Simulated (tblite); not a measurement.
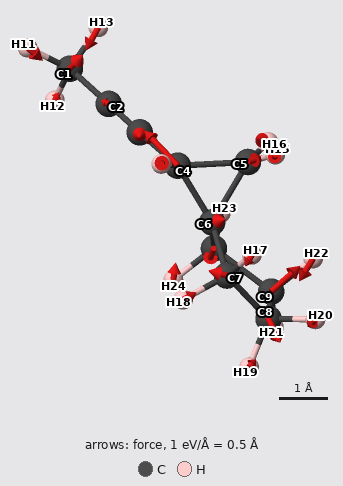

Starting geometry of C10H14 with the computed forces as red arrows. A ball-and-stick model, seen from a free direction.

The calculation used GFN2-xTB geometry optimisation, gas phase in tblite. 

**Is this structure relaxed? If not, where do the atoms go?**

It isn't relaxed: the largest force vector, on a C atom, is 2.23 eV/Å. The final displacements have little in common with the starting forces (cosine between the two patterns 0.10). An H atom moves most after the best rigid fit: 1.43 Å. Largest moves by element: H 1.43 Å, C 0.62 Å. Near-neighbour distances that change, for instance: C–C 1.481 → 1.429 Å, C–H 1.134 → 1.092 Å, C–C 1.475 → 1.512 Å, C–C 1.483 → 1.447 Å. Among the angles between lasting bonds that change: C–C–C 126.5° → 120.2°, C–C–H 112.2° → 118.3°, C–C–H 106.7° → 112.6°. Among other motions, torsion angles change about C–C by about 55°, C–C by about 40°, C–C by about 40°. The energy falls by 0.587 eV in 141 geometry steps.
